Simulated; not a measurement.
CH$_{5}$BCl$_{2}$O

Input

```
crystal:
  periodic: [false, false, false]
  atoms:
    - {symbol: B, position_ang: [-1.304456, 0.333933, -0.011999]}
    - {symbol: H, position_ang: [-2.135924, 0.123643, 0.820723]}
    - {symbol: Cl, position_ang: [-1.535259, -0.691867, -1.514167]}
    - {symbol: Cl, position_ang: [-0.988946, 2.085719, -0.340229]}
    - {symbol: H, position_ang: [-0.142609, -1.143359, 0.929471]}
    - {symbol: O, position_ang: [0.041905, -0.225704, 0.689715]}
    - {symbol: C, position_ang: [1.299385, -0.146090, -0.024012]}
    - {symbol: H, position_ang: [2.072375, -0.554451, 0.623628]}
    - {symbol: H, position_ang: [1.224362, -0.691619, -0.963576]}
    - {symbol: H, position_ang: [1.469267, 0.909796, -0.209453]}
basis:
  gaussian: {orbitals: def2-TZVPP}
hamiltonian: {xc: pbe0, dispersion: d4}
output: {orbitals: {seedname: orbitals}}
```

Launched as:

```sh
dft run in.yaml --threads 4 --pin off --events-out ev --progress --plain --max-ram 9574MiB
```

The reactant side of a reaction path; geometry: PBE0-D4/def2-TZVP.

Computed with RKS PBE0-D4/def2-TZVPP.

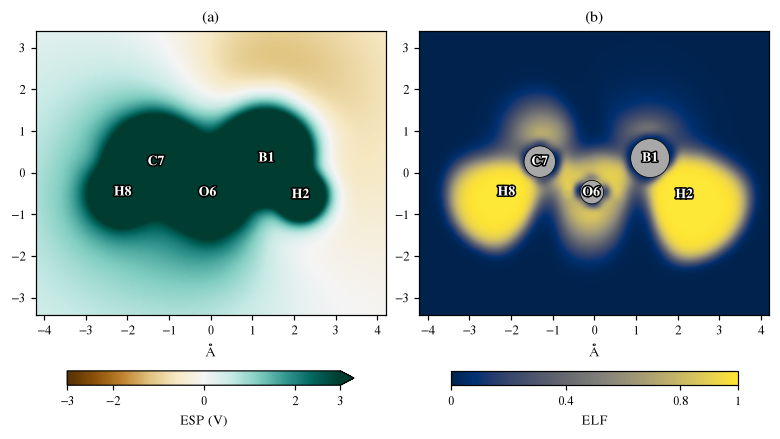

Figure 1. (a) electrostatic potential; (b) electron localisation function on the plane of atoms B1, O6 and C7. Grey discs cover the atomic cores in the ELF map.

**What do the fields say about this system?**

Atoms in the plane: B, H, O and C. C–O (1.45 Å): the ELF peaks at about 0.90 between the atoms; a shared but strongly polarised pair. B–O (1.62 Å): the ELF peaks at about 0.90 between the atoms; a polar covalent bond. C–H (1.09 Å): the ELF climbs to about 1 towards the hydrogen, as it does in any bond to H; a covalent bond by its length. B–H (1.20 Å): the ELF climbs to about 1 towards the hydrogen; an ordinary covalent bond to hydrogen. In this plane, outside the dense part of the molecule, the potential is most negative (−1.1 V) near Cl4, which lies off the plane.

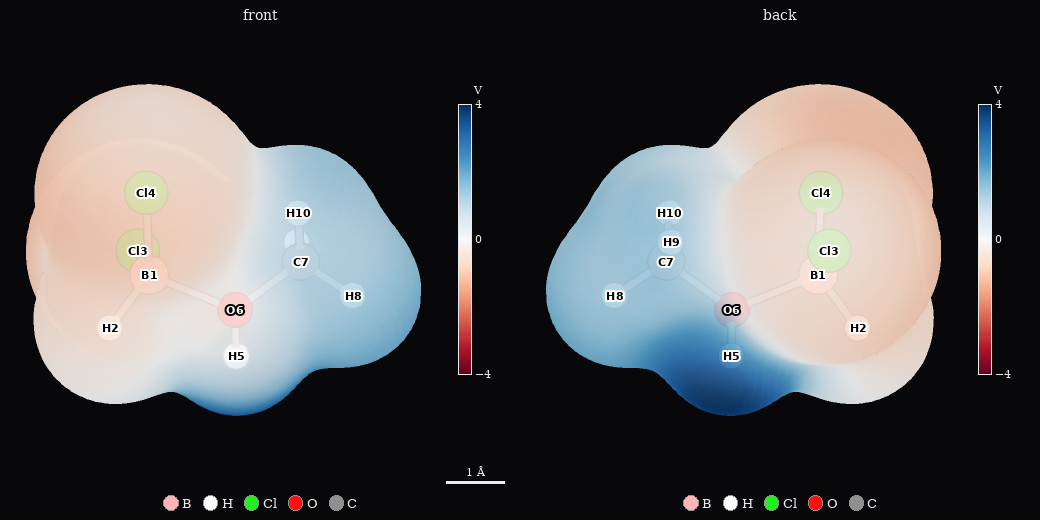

Figure 2. The molecular electrostatic potential painted on the density surface at 0.002 e/bohr³, seen from the front and from behind; red is negative and blue positive.

**Describe the electrostatic potential map.**

The most negative region (about −1.1 V) lies over Cl3 and Cl4, the most positive (about +3.9 V) over H5.

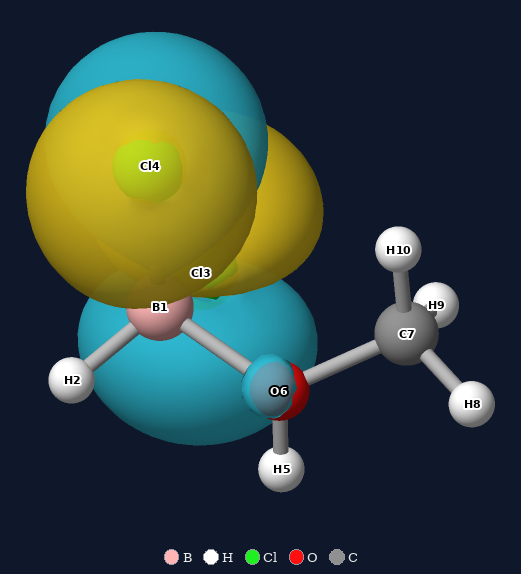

Figure 3. The HOMO−1 at ±0.08 Å⁻³ᐟ² (yellow and cyan are the two phases), seen at a tilt.

**What is the character of this orbital?**

Its weight (Hirshfeld) is mainly on Cl3 (about 50 %) and Cl4 (about 45 %); largely a combination of lone pairs on Cl3 and Cl4. Its energy is −8.10 eV.

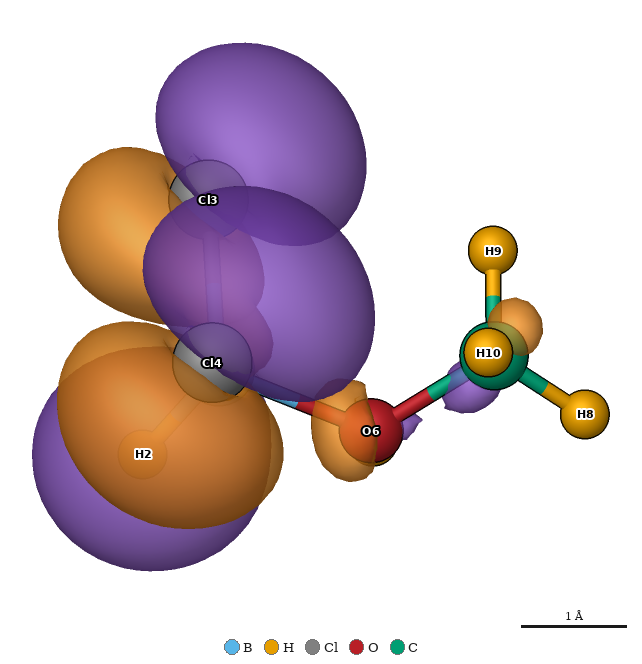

Figure 4. The HOMO at ±0.08 Å⁻³ᐟ² (orange and purple are the two phases), seen from one side.

**Where does this orbital lie, and at what energy?**

By Hirshfeld shares it lies mainly on Cl4 (about 40 %), Cl3 (about 30 %), H2 (about 15 %) and B1 (about 15 %). Its energy is −8.04 eV.

Timing: a run of the PBE0-D4/def2-TZVPP calculation behind this (10 atoms in its input) needed 3.4 s (wall time) on 4 threads of Arm Neoverse V1. The host was shared, so the time is rough. The program was a development build.
